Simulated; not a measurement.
## Electronic structure of CH₆FNSi (SMILES NC[SiH2]F) in real space

```yaml
atoms:
  - { symbol: N, position_ang: [-0.2562, 1.3580, 0.4651] }
  - { symbol: C, position_ang: [-0.5752, -0.0686, 0.4389] }
  - { symbol: Si, position_ang: [0.7928, -0.8512, -0.5681] }
  - { symbol: F, position_ang: [0.4473, -2.3844, -0.8971] }
  - { symbol: H, position_ang: [-0.4471, 1.7897, -0.4294] }
  - { symbol: H, position_ang: [-0.7971, 1.8526, 1.1619] }
  - { symbol: H, position_ang: [-0.5099, -0.4638, 1.4572] }
  - { symbol: H, position_ang: [-1.5774, -0.3236, 0.0656] }
  - { symbol: H, position_ang: [0.9299, -0.1343, -1.8631] }
  - { symbol: H, position_ang: [2.0760, -0.8256, 0.1719] }
```

Geometry: PBE0-D4/def2-TZVP.

Method: RKS PBE0-D4/def2-TZVPP.

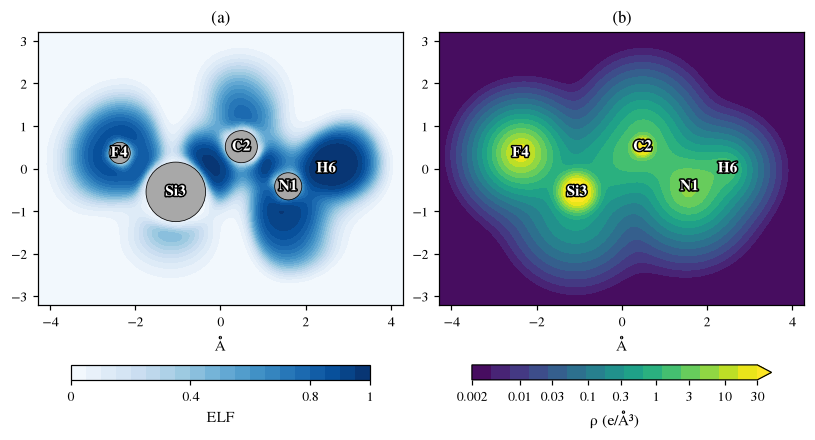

Figure 1. (a) electron localisation function; (b) electron density on the plane of atoms C2, Si3 and F4. Grey discs cover the atomic cores in the ELF map.

### Describe what can be read from this map.

The section cuts through N, C, Si, F and H sites.
C–N (1.46 Å): ρ is about 1.9 e/Å³ halfway; the ELF peaks at about 0.90 between the atoms, as expected for localised, covalent bonding.
Si–F (1.61 Å): ρ is about 1.1 e/Å³ halfway; the ELF peaks at about 0.85 in the valence shell of F, 0.6 Å from its nucleus, and is about 0.40 at the midpoint.
C–Si (1.87 Å): ρ at the midpoint is about 1 e/Å³; the ELF peaks at about 0.95 between the atoms: localised, covalent bonding.
N–H (1.01 Å): ρ at the midpoint is about 2.9 e/Å³; the ELF climbs to about 1 towards the hydrogen, as it does in any bond to H (a covalent bond by its length).
The ELF also peaks beside N1 and F4, away from the bonds: lone-pair regions.

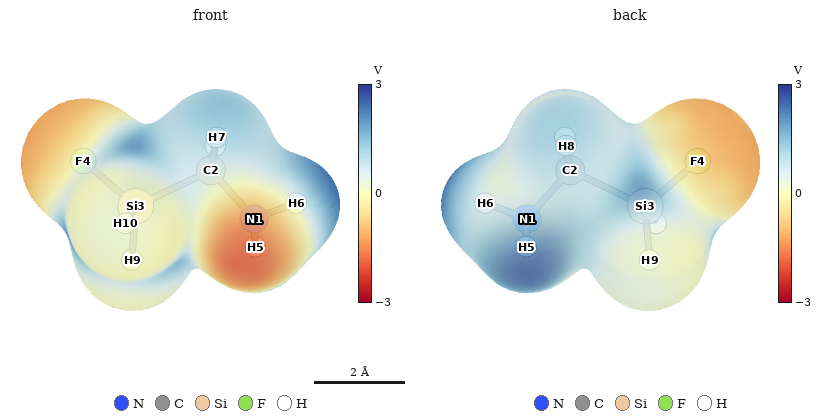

Figure 2. The molecular electrostatic potential painted on the density surface at 0.004 e/bohr³, seen from the front and from behind; red is negative and blue positive.

### Describe the electrostatic potential map.

The most negative region (about −1.7 V, or −39 kcal/mol for a unit charge) lies over N1, the most positive (about +2.4 V, or +55 kcal/mol for a unit charge) over H5 and H6. N1 is a likely acceptor of a hydrogen bond.

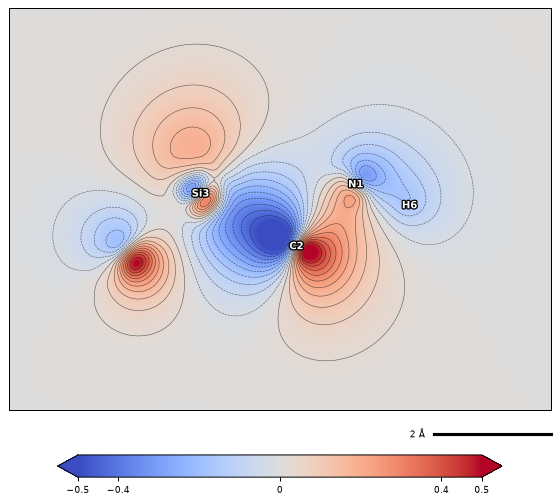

Figure 3. The HOMO−1 on the plane of atoms N1, C2 and Si3 (values in Å⁻³ᐟ²; the overall sign is arbitrary).

### Describe this orbital and give its energy.

It lies mainly on C2 (about 30 %), Si3 (about 25 %), H9 (about 20 %), N1 (about 10 %), F4 (about 5 %) and H7 (about 5 %). Its energy is −9.12 eV.

Time and hardware: the PBE0-D4/def2-TZVPP single point behind this (10 atoms in its input) took 3.6 s of wall time on 2 threads of Arm Neoverse V1. The command was `dft run in.yaml --threads 2 --pin off --events-out ev --progress --plain --max-ram 4352MiB`. The host was shared, so the time is rough. The program was a development build.
